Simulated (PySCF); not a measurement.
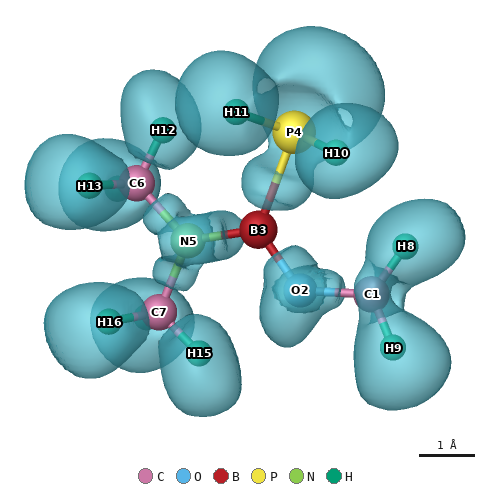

Figure. C3H10BNOP (SMILES [CH2]OB(P)N(C)C) (doublet). Isosurface of the electron localisation function at 0.75 (cyan), seen at a tilt. Core shells and regions of very low density are left out.

Geometry: GFN2-xTB.

These are results of PySCF, UKS B3LYP, pcH-1 on B C H N O P, non-relativistic, mean-field spin-orbit, GIAO, not measurements.

Input file:

```
{"job": {"kind": "epr", "basis": "pcH-1"}, "charge": 0, "multiplicity": 2}
C     -2.553369     0.910449    -0.921721
O     -1.312614     0.905042    -0.439991
B     -0.528699    -0.169989    -0.137244
P     -1.221723    -1.987007    -0.103112
N      0.828940     0.096122     0.111690
C      1.829498    -0.908824     0.376530
C      1.376111     1.435395     0.114268
H     -3.023304     0.002896    -1.259532
H     -3.038194     1.865051    -0.978744
H     -2.467644    -1.655151     0.399496
H     -0.742231    -2.309336     1.154129
H      1.409087    -1.903198     0.234343
H      2.206303    -0.823316     1.401815
H      2.673185    -0.787158    -0.309409
H      0.579498     2.151015    -0.064407
H      1.843698     1.650446     1.079960
H      2.134462     1.539594    -0.667981
```

Run with:

```sh
OMP_NUM_THREADS=1 python probes_run.py task.json out
```

Describe the localisation domains.

At this value the surface marks out six regions around hydrogen nuclei, one region on N in which the atom's valence shell and bonds are merged, one region on O in which the atom's valence shell and bonds are merged, one joined region spread over several atoms (C, H), in which their bonds and any lone pairs are merged and one joined region spread over several atoms (H, P), in which their bonds and any lone pairs are merged.

Values along some short contacts:
C–O (1.33 Å): the ELF peaks at about 0.90 between the atoms: a shared but strongly polarised pair. B–O (1.36 Å): the ELF peaks at about 0.90 between the atoms: a short, strongly polar bond.

Time and hardware: the PySCF run behind this (17 atoms in its input) took 2.7 min of wall time on one thread of AMD EPYC, with a peak memory of 1.1 GiB. The host was shared, so the time is rough.
